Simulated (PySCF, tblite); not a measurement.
# C₄H₁₀Ge₂O₂: geometry, infrared bands and NMR shifts

What infrared bands and NMR shifts should C₄H₁₀Ge₂O₂ (`C=C[C@H]([GeH3])[O][GeH2][CH]=O`) show?

Computed with tblite 0.8.0 and PySCF 2.14.0, with density-fitted response routines of our own, on a single molecule in the gas phase. Atoms are numbered from 0 throughout.

## Step 1: Starting geometry

18 atoms, charge 0, multiplicity 1; geometry from: force field or distance geometry start.

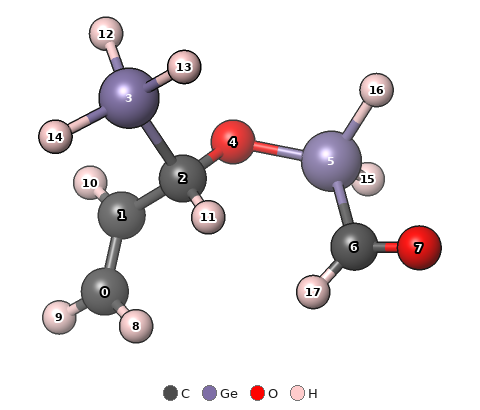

As it starts; carbon dark grey, germanium purple, oxygen red, hydrogen pink, atoms numbered.

## Step 2: Relaxing the molecule with GFN2-xTB

What the job is given:

```
{"job": {"kind": "relax", "xc": "GFN2-xTB", "basis": "xTB"}, "charge": 0, "multiplicity": 1}
C     -1.501200    -2.046500     0.671400
C     -1.450100    -1.038800    -0.236900
C     -0.494600     0.097900    -0.066900
Ge    -1.622000     1.715700     0.098200
O      0.225400     0.223800    -1.208700
Ge     1.968200     0.303100    -1.049400
C      2.655400    -0.156400     0.669000
O      3.781200     0.285100     0.969800
H     -0.839100    -2.014700     1.552100
H     -2.218000    -2.869500     0.528300
H     -2.109600    -1.090800    -1.088200
H      0.081300     0.058800     0.866400
H     -2.239200     1.976500    -1.284700
H     -0.740400     2.919900     0.555700
H     -2.739000     1.380200     1.130000
H      2.597800    -0.683500    -2.062700
H      2.539000     1.718600    -1.402800
H      2.096200    -0.773000     1.347700
```

Command:

```console
> OMP_NUM_THREADS=1 python probes_run.py task.json out
```

One launch serves the whole session: the jobs run in the order shown.

What it wrote:

```text
step      E/eV     max force
  0    -694.96694    3.625
  1    -695.21412    4.335
  2    -695.39639    0.801
  3    -695.44290    0.803
  4    -695.48106    0.411
  5    -695.50186    0.367
  6    -695.52868    0.383
  7    -695.54142    0.344
  8    -695.55897    0.268
  9    -695.57175    0.283
 10    -695.58348    0.236
 11    -695.59113    0.209
 12    -695.59715    0.182
 13    -695.60253    0.190
 14    -695.60692    0.123
 15    -695.60948    0.129
 16    -695.61131    0.132
 17    -695.61347    0.141
 18    -695.61610    0.146
 19    -695.61871    0.124
 20    -695.62086    0.142
 21    -695.62281    0.120
 22    -695.62487    0.110
 23    -695.62694    0.130
 24    -695.62888    0.116
 25    -695.63075    0.111
 26    -695.63271    0.098
 27    -695.63483    0.103
 28    -695.63686    0.105
 29    -695.63865    0.105
 30    -695.64048    0.108
 31    -695.64244    0.113
 32    -695.64444    0.112
 33    -695.64671    0.120
 34    -695.64939    0.134
 35    -695.65239    0.159
 36    -695.65542    0.162
 37    -695.65822    0.139
 38    -695.65994    0.261
 39    -695.66122    0.268
 40    -695.66286    0.096
 41    -695.66389    0.082
 42    -695.66494    0.104
 43    -695.66634    0.149
 44    -695.66833    0.163
 45    -695.67046    0.118
 46    -695.67214    0.086
 47    -695.67338    0.082
 48    -695.67466    0.106
 49    -695.67584    0.169
 50    -695.67716    0.137
 51    -695.67845    0.129
 52    -695.68020    0.173
 53    -695.68164    0.176
 54    -695.68416    0.208
 55    -695.68584    0.092
 56    -695.68623    0.266
 57    -695.68746    0.069
 58    -695.68826    0.133
 59    -695.69016    0.148
 60    -695.69233    0.110
 61    -695.69364    0.141
 62    -695.69552    0.136
 63    -695.69698    0.137
 64    -695.69842    0.108
 65    -695.69928    0.214
 66    -695.70124    0.153
 67    -695.70369    0.198
 68    -695.70635    0.130
 69    -695.70818    0.108
 70    -695.70969    0.144
 71    -695.71115    0.181
 72    -695.71252    0.151
 73    -695.71385    0.161
 74    -695.71465    0.071
 75    -695.71502    0.116
 76    -695.71533    0.035
 77    -695.71566    0.052
 78    -695.71617    0.092
 79    -695.71682    0.100
 80    -695.71743    0.065
 81    -695.71778    0.053
 82    -695.71807    0.062
 83    -695.71843    0.066
 84    -695.71901    0.088
 85    -695.71984    0.093
 86    -695.72068    0.081
 87    -695.72131    0.057
 88    -695.72185    0.061
 89    -695.72253    0.062
 90    -695.72347    0.095
 91    -695.72443    0.103
 92    -695.72528    0.125
 93    -695.72596    0.067
 94    -695.72635    0.050
 95    -695.72676    0.048
 96    -695.72714    0.049
 97    -695.72738    0.044
 98    -695.72757    0.048
 99    -695.72778    0.035
100    -695.72806    0.055
101    -695.72837    0.066
102    -695.72867    0.062
103    -695.72896    0.054
104    -695.72923    0.039
105    -695.72950    0.037
106    -695.72983    0.050
107    -695.73021    0.065
108    -695.73081    0.074
109    -695.73151    0.073
110    -695.73213    0.048
111    -695.73251    0.077
112    -695.73270    0.030
113    -695.73288    0.034
114    -695.73312    0.035
115    -695.73338    0.041
116    -695.73361    0.035
117    -695.73374    0.028
118    -695.73384    0.023
119    -695.73395    0.022
120    -695.73407    0.024
121    -695.73418    0.023
122    -695.73427    0.021
123    -695.73439    0.027
124    -695.73460    0.044
125    -695.73500    0.066
126    -695.73557    0.079
127    -695.73612    0.069
128    -695.73642    0.050
129    -695.73656    0.030
130    -695.73669    0.026
131    -695.73684    0.026
132    -695.73698    0.040
133    -695.73710    0.039
134    -695.73721    0.029
135    -695.73732    0.022
136    -695.73743    0.027
137    -695.73752    0.028
138    -695.73759    0.016
139    -695.73763    0.016
140    -695.73766    0.015
141    -695.73769    0.016
142    -695.73773    0.014
143    -695.73776    0.017
144    -695.73781    0.018
145    -695.73784    0.014
146    -695.73787    0.017
147    -695.73789    0.018
148    -695.73791    0.017
149    -695.73793    0.013
150    -695.73797    0.019
151    -695.73803    0.025
152    -695.73810    0.030
153    -695.73819    0.035
154    -695.73832    0.042
155    -695.73847    0.040
156    -695.73860    0.029
157    -695.73868    0.018
158    -695.73875    0.019
159    -695.73883    0.027
160    -695.73895    0.036
161    -695.73909    0.031
162    -695.73924    0.036
163    -695.73938    0.035
164    -695.73952    0.045
165    -695.73967    0.030
166    -695.73980    0.024
167    -695.73997    0.037
168    -695.74013    0.042
169    -695.74049    0.068
170    -695.74105    0.088
171    -695.74200    0.096
172    -695.74296    0.188
173    -695.74265    0.310
174    -695.74746    0.170
175    -695.74954    0.357
176    -695.75534    0.217
177    -695.76285    0.420
178    -695.76158    0.312
179    -695.76803    0.238
180    -695.77056    0.266
181    -695.77343    0.368
182    -695.77235    0.469
183    -695.77755    0.108
184    -695.77933    0.197
185    -695.78160    0.179
186    -695.78356    0.237
187    -695.78545    0.122
188    -695.78776    0.204
189    -695.79042    0.114
190    -695.79311    0.153
191    -695.79501    0.225
192    -695.79657    0.262
193    -695.79856    0.168
194    -695.80024    0.094
195    -695.80144    0.087
196    -695.80310    0.102
197    -695.80473    0.066
198    -695.80652    0.168
199    -695.80773    0.155
200    -695.80927    0.146
201    -695.81021    0.090
202    -695.81082    0.081
203    -695.81146    0.085
204    -695.81238    0.060
205    -695.81314    0.125
206    -695.81384    0.071
207    -695.81469    0.161
208    -695.81607    0.208
209    -695.81758    0.228
210    -695.81928    0.211
211    -695.82117    0.164
212    -695.82310    0.134
213    -695.82522    0.151
214    -695.81784    1.006
215    -695.82743    0.182
216    -695.82867    0.127
217    -695.82756    0.697
218    -695.83105    0.067
219    -695.83195    0.048
220    -695.83133    0.442
221    -695.83306    0.047
222    -695.83339    0.043
223    -695.83407    0.106
224    -695.83440    0.056
225    -695.83481    0.058
226    -695.83501    0.032
227    -695.83523    0.025
228    -695.83541    0.035
229    -695.83552    0.051
230    -695.83563    0.021
231    -695.83572    0.013
232    -695.83578    0.021
233    -695.83582    0.022
234    -695.83585    0.023
235    -695.83588    0.013
236    -695.83590    0.010
237    -695.83592    0.010
238    -695.83594    0.011
239    -695.83597    0.013
240    -695.83599    0.014
241    -695.83601    0.020
242    -695.83602    0.019
243    -695.83604    0.022
244    -695.83607    0.016
245    -695.83610    0.017
246    -695.83613    0.013
247    -695.83615    0.010
248    -695.83617    0.010
249    -695.83619    0.013
250    -695.83621    0.012
251    -695.83622    0.010
252    -695.83623    0.007
```

Step by step: (not every step is listed)

| step | energy from step 0 (eV) | largest force (eV/Å) |
| --- | --- | --- |
| 0 | 0.0000 | 3.6254 |
| 1 | -0.2472 | 4.3354 |
| 2 | -0.4294 | 0.8012 |
| 3 | -0.4760 | 0.8028 |
| 4 | -0.5141 | 0.4112 |
| 5 | -0.5349 | 0.3669 |
| 6 | -0.5617 | 0.3831 |
| 7 | -0.5745 | 0.3440 |
| 8 | -0.5920 | 0.2682 |
| 31 | -0.6755 | 0.1131 |
| 54 | -0.7172 | 0.2076 |
| 77 | -0.7487 | 0.0516 |
| 100 | -0.7611 | 0.0554 |
| 123 | -0.7674 | 0.0271 |
| 146 | -0.7709 | 0.0171 |
| 169 | -0.7736 | 0.0683 |
| 192 | -0.8296 | 0.2625 |
| 215 | -0.8605 | 0.1820 |
| 238 | -0.8690 | 0.0112 |
| 247 | -0.8692 | 0.0102 |
| 248 | -0.8692 | 0.0103 |
| 249 | -0.8692 | 0.0130 |
| 250 | -0.8693 | 0.0119 |
| 251 | -0.8693 | 0.0104 |
| 252 | -0.8693 | 0.0071 |

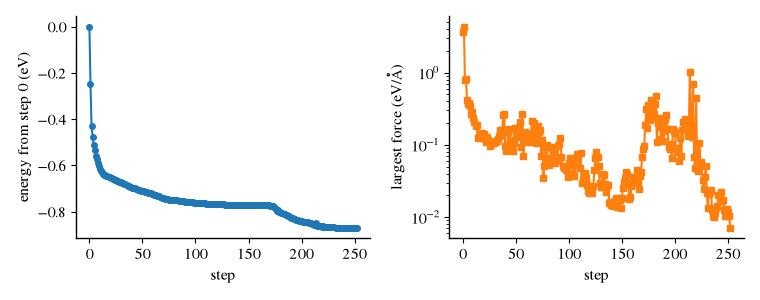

Energy and largest force along the relaxation.

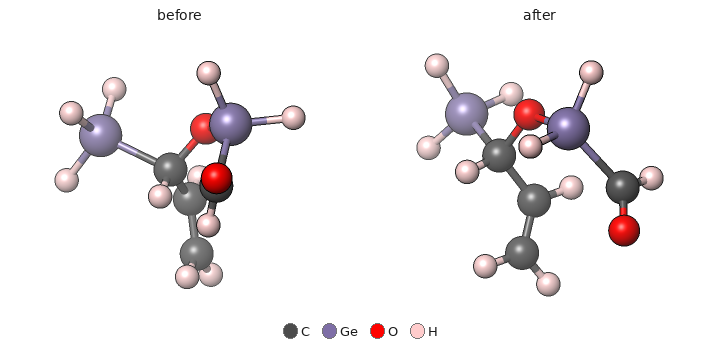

The geometry before (left) and after (right).

Distances of close pairs at the start and the end, largest changes first:

| bond | before (Å) | after (Å) | change (Å) |
| --- | --- | --- | --- |
| Ge5–C6 | 1.907 | 2.017 | +0.111 |
| Ge3–H13 | 1.561 | 1.492 | -0.069 |
| C2–O4 | 1.356 | 1.424 | +0.069 |
| Ge3–H14 | 1.557 | 1.499 | -0.058 |
| C6–O7 | 1.246 | 1.196 | -0.051 |
| Ge5–H16 | 1.567 | 1.516 | -0.050 |
| Ge5–H15 | 1.548 | 1.504 | -0.044 |
| Ge3–H12 | 1.537 | 1.493 | -0.044 |

The end geometry stands in the next job.

## Step 3: Harmonic vibrations with GFN2-xTB

What the job is given:

```
{"job": {"kind": "ir", "xc": "GFN2-xTB", "basis": "xTB"}, "charge": 0, "multiplicity": 1}
C     -0.863768    -1.382633     1.503847
C     -0.709526    -0.769419     0.342122
C     -0.532892     0.697476     0.183404
Ge    -2.135183     1.531884    -0.662857
O      0.501571     1.029788    -0.737591
Ge     2.177309     0.509125    -0.508434
C      2.211533    -1.502066    -0.353073
O      2.614846    -2.083713     0.610465
H     -0.857811    -0.837869     2.434103
H     -1.007585    -2.447227     1.571381
H     -0.720416    -1.323119    -0.589448
H     -0.334359     1.153765     1.159771
H     -2.406253     0.853853    -1.964669
H     -1.857230     2.971410    -0.938766
H     -3.362558     1.417722     0.189997
H      2.746680     1.085171    -1.775529
H      2.726120     1.165559     0.743391
H      1.800763    -2.063389    -1.219772
```

What it wrote:

```text
mode    cm-1     km/mol
  1      15.6      1.03
  2      51.8      0.97
  3      56.4      2.96
  4      86.7      2.32
  5      95.6      6.43
  6     107.5      0.20
  7     145.0      7.21
  8     154.5      2.20
  9     211.3      1.87
 10     236.8      8.50
 11     305.8      6.07
 12     385.2     24.39
 13     440.7      7.70
 14     445.9     40.98
 15     490.5     47.19
 16     520.5    105.31
 17     559.8     54.32
 18     612.3    100.21
 19     633.7     30.79
 20     655.3    216.77
 21     732.5     71.60
 22     736.7    373.56
 23     749.0    255.34
 24     774.4     41.94
 25     830.4    113.58
 26     853.6     87.87
 27     884.9     12.08
 28     921.7     23.33
 29    1009.8     55.72
 30    1024.3     38.51
 31    1103.2     20.04
 32    1179.2     11.70
 33    1250.5      2.33
 34    1290.3      4.58
 35    1319.0     59.66
 36    1408.3      2.25
 37    1689.7     16.77
 38    1747.0    230.95
 39    1860.4    256.87
 40    1977.1    286.32
 41    1978.0    254.33
 42    2073.3    459.56
 43    2094.8    426.10
 44    2672.6    119.78
 45    2870.6     50.18
 46    3033.7     33.13
 47    3097.9     14.01
 48    3129.6     29.25
```

Which atoms move in the most intense modes:

| cm⁻¹ | km/mol | atoms |
| --- | --- | --- |
| 737 | 373.6 | H16 25 %, H15 21 %, H13 13 %, H14 12 % |
| 749 | 255.3 | H15 21 %, H14 19 %, H13 18 %, H16 17 % |
| 1747 | 230.9 | C6 51 %, O7 40 % |
| 1860 | 256.9 | H16 80 %, H15 11 % |
| 1977 | 286.3 | H15 61 %, H14 19 % |
| 1978 | 254.3 | H14 41 %, H15 26 %, H12 15 %, H13 14 % |
| 2073 | 459.6 | H14 39 %, H12 36 %, H13 24 % |
| 2095 | 426.1 | H13 55 %, H12 43 % |

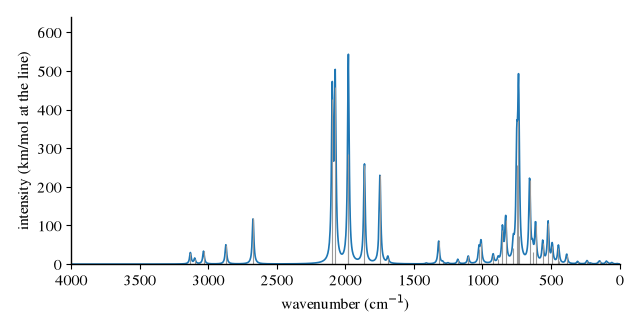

The infrared spectrum from these modes, unscaled. Lines are broadened to a width of 14 cm⁻¹ (Lorentzian).

## Step 4: NMR shieldings: PBE0/pcSseg-1

Same as in step 3 but for these lines:

```diff
@@ -1,2 +1,2 @@
-{"job": {"kind": "ir", "xc": "GFN2-xTB", "basis": "xTB"}, "charge": 0, "multiplicity": 1}
+{"job": {"kind": "nmr", "xc": "PBE0", "basis": "pcSseg-1"}, "charge": 0, "multiplicity": 1}
 C     -0.863768    -1.382633     1.503847
```

Level: GIAO PBE0/pcSseg-1 NMR shielding, non-relativistic, gas phase.

What it wrote:

```text
coarse grid: 70632 points
cycle   1  E = -4461.2155592850  dE = -3.576e-01  |g| = 1.534e+00  |ddm| = 4.059e+00
cycle   2  E = -4460.5250794806  dE =  6.905e-01  |g| = 2.395e+00  |ddm| = 2.482e+00
cycle   3  E = -4461.4329774440  dE = -9.079e-01  |g| = 5.111e-01  |ddm| = 1.993e+00
cycle   4  E = -4461.4772390376  dE = -4.426e-02  |g| = 1.310e-01  |ddm| = 3.204e-01
cycle   5  E = -4461.4789762040  dE = -1.737e-03  |g| = 5.772e-02  |ddm| = 1.036e-01
cycle   6  E = -4461.4795550996  dE = -5.789e-04  |g| = 1.432e-02  |ddm| = 5.026e-02
cycle   7  E = -4461.4795923256  dE = -3.723e-05  |g| = 2.811e-03  |ddm| = 1.527e-02
cycle   8  E = -4461.4795939113  dE = -1.586e-06  |g| = 1.254e-03  |ddm| = 2.955e-03
final grid: 147048 points
cycle   9  E = -4461.4795444617  dE =  7.370e-07  |g| = 2.235e-03  |ddm| = 3.450e-03
cycle  10  E = -4461.4795414391  dE =  3.023e-06  |g| = 4.258e-03  |ddm| = 4.555e-03
cycle  11  E = -4461.4795456160  dE = -4.177e-06  |g| = 3.520e-04  |ddm| = 3.038e-03
cycle  12  E = -4461.4795456397  dE = -2.369e-08  |g| = 4.329e-05  |ddm| = 2.322e-04
cycle  13  E = -4461.4795456401  dE = -3.720e-10  |g| = 8.811e-06  |ddm| = 3.820e-05
converged SCF energy = -4461.4795456401

GIAO shielding tensors (ppm)
atom      isotropic    diamagn.    paramagn.     s11        s22        s33       span
  0 C       62.216     255.659    -193.443    -50.597     72.221    165.024    215.621
  1 C       36.965     259.490    -222.525    -80.774     50.294    141.375    222.149
  2 C      108.330     246.548    -138.218     82.297     95.704    146.989     64.692
  3 Ge    1546.287    2754.614   -1208.327   1464.987   1494.861   1679.013    214.027
  4 O      290.625     404.100    -113.474    250.436    272.398    349.041     98.605
  5 Ge    1418.357    2756.077   -1337.720   1284.509   1413.878   1556.684    272.175
  6 C      -46.789     252.728    -299.517   -146.545    -80.509     86.687    233.232
  7 O     -554.346     398.598    -952.943  -1514.948   -531.183    383.094   1898.042
  8 H       26.216      32.695      -6.479     22.034     25.908     30.705      8.671
  9 H       26.402      30.847      -4.444     22.785     25.811     30.611      7.827
 10 H       25.623      35.078      -9.455     21.674     26.544     28.652      6.978
 11 H       27.160      33.523      -6.363     23.557     27.356     30.568      7.010
 12 H       28.147      29.355      -1.208     21.802     23.884     38.755     16.953
 13 H       27.963      29.074      -1.111     21.289     23.240     39.359     18.070
 14 H       28.131      28.727      -0.596     21.457     22.966     39.969     18.512
 15 H       26.543      28.616      -2.073     19.638     22.554     37.438     17.800
 16 H       26.877      29.041      -2.163     20.816     22.466     37.350     16.534
 17 H       19.430      29.414      -9.984     12.875     20.636     24.779     11.904
```

Run time: 59 s. Hardware: 1 thread of Arm Neoverse V1, shared host; peak memory 1.1 GiB.

Shifts follow as δ = σ(reference) − σ, with reference shieldings (ppm) from runs at the same level and on the same kind of geometry: 1H TMS 31.72, 13C TMS 186.9, 17O H2O 336.1, 73Ge GeMe4 1331. The references are single molecules in the gas phase, so shifts against H2O, NH3, PH3, H3PO4 or CFCl3 are not on the usual liquid scales and can be off by tens of ppm. Atoms listed in one row are averaged.

| atoms | environment | σ (ppm) | δ (ppm) |
| --- | --- | --- | --- |
| C6 | carbonyl carbon | -46.8 | 233.7 |
| C1 | alkene CH | 37.0 | 150.0 |
| C0 | terminal =CH2 carbon | 62.2 | 124.7 |
| C2 | allylic sp3 CH bonded to Ge and O | 108.3 | 78.6 |
| H17 | hydrogen on a carbonyl carbon | 19.43 | 12.29 |
| H10 | hydrogen on an alkene CH | 25.62 | 6.09 |
| H8 | hydrogen on a terminal =CH2 carbon | 26.22 | 5.50 |
| H9 | hydrogen on a terminal =CH2 carbon | 26.40 | 5.31 |
| H15 | hydrogen on a germanium bonded to C, O | 26.54 | 5.17 |
| H16 | hydrogen on a germanium bonded to C, O | 26.88 | 4.84 |
| H11 | hydrogen on an allylic sp3 CH bonded to Ge and O | 27.16 | 4.56 |
| H12, H13, H14 | hydrogen on a germanium bonded to C | 28.08 | 3.64 |
| Ge5 | germanium bonded to C, O, 2 H | 1418 | -87 |
| Ge3 | germanium bonded to C, 3 H | 1546 | -215 |
| O7 | carbonyl oxygen | -554.3 | 890.4 |
| O4 | oxygen bonded to C, Ge | 290.6 | 45.5 |

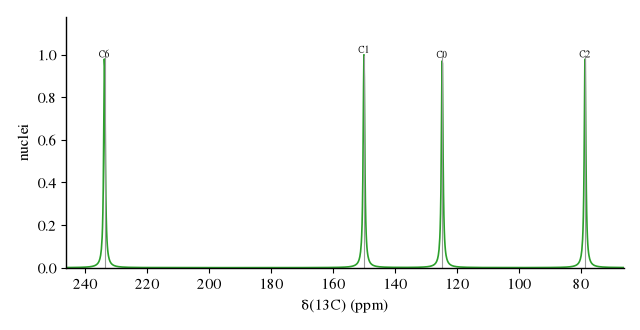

13C lines at the computed shifts, without couplings. Lines are broadened to a width of 0.62 ppm (Lorentzian).

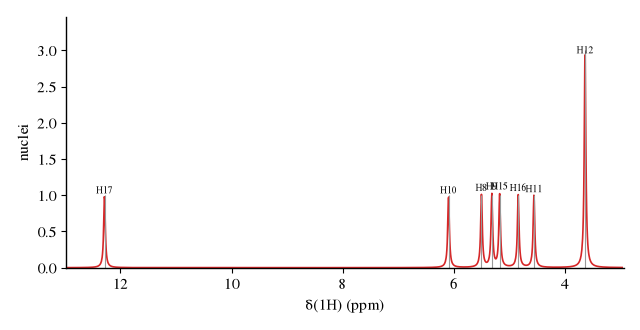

1H lines at the computed shifts, without couplings. Lines are broadened to a width of 0.03 ppm (Lorentzian).

The run also stored atomic charges by several schemes (e):

| atoms | Mulliken | IAO | Hirshfeld | ESP fit |
| --- | --- | --- | --- | --- |
| C0 | -0.08 | -0.30 | -0.09 | -0.34 |
| C1 | -0.25 | -0.16 | -0.06 | -0.17 |
| C2 | -0.15 | -0.13 | -0.04 | 0.00 |
| Ge3 | 0.34 | 0.50 | 0.29 | 0.15 |
| O4 | -0.72 | -0.61 | -0.24 | -0.38 |
| Ge5 | 0.70 | 0.79 | 0.40 | 0.40 |
| C6 | -0.02 | 0.03 | 0.06 | 0.32 |
| O7 | -0.32 | -0.34 | -0.20 | -0.39 |

ESP fit charges:

C0 -0.34; C1 -0.17; C2 0.00; Ge3 0.15; O4 -0.38; Ge5 0.40; C6 0.32; O7 -0.39; H8 0.17; H9 0.17; H10 0.16; H11 0.14; H12 -0.03; H13 -0.03; H14 -0.05; H15 -0.06; H16 -0.06; H17 0.02

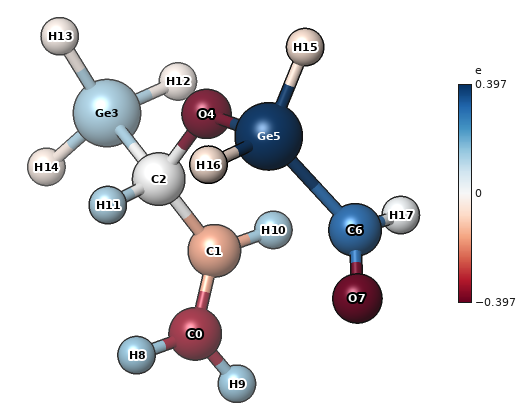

ESP fit charges, as colours on the atoms.

Mayer bond orders: C0–C1 1.94, C1–C2 1.00, C2–Ge3 0.84, C2–O4 0.81, O4–Ge5 0.80, Ge5–C6 0.81, C6–O7 1.96.

## Step 5: Outcome

| quantity | value |
| --- | --- |
| strongest single infrared mode (GFN2-xTB) | 2073 cm⁻¹, 460 km/mol |
| zero-point energy (GFN2-xTB) | 72.2 kcal/mol |
| 13C shifts against TMS (PBE0/pcSseg-1) | 233.7, 150.0, 124.7, 78.6 ppm |
| 1H shifts against TMS (PBE0/pcSseg-1, means over atoms taken as alike) | 12.29, 6.09, 5.50, 5.31, 5.17, 4.84, 4.56, 3.64 ppm |
| 73Ge shifts against GeMe4 (PBE0/pcSseg-1) | -87, -215 ppm |
| 17O shifts against H2O (PBE0/pcSseg-1) | 890.4, 45.5 ppm |

Relaxing lowered the energy by 0.869 eV in 252 steps; the close pair that moved most is Ge5–C6, from 1.907 to 2.017 Å. All 48 modes are real, so the xTB geometry is a minimum. The strongest single mode, at 2073 cm⁻¹, moves mainly H14 and H12. Unscaled tight-binding wavenumbers are off by several per cent, some by more. Its intensities can rank the bands wrongly. At PBE0/pcSseg-1: Shielding is most anisotropic at O7 (span 1898 ppm, paramagnetic term -953 ppm). Spin-orbit coupling is left out, which matters for shieldings and couplings at and beside the heavy atoms.
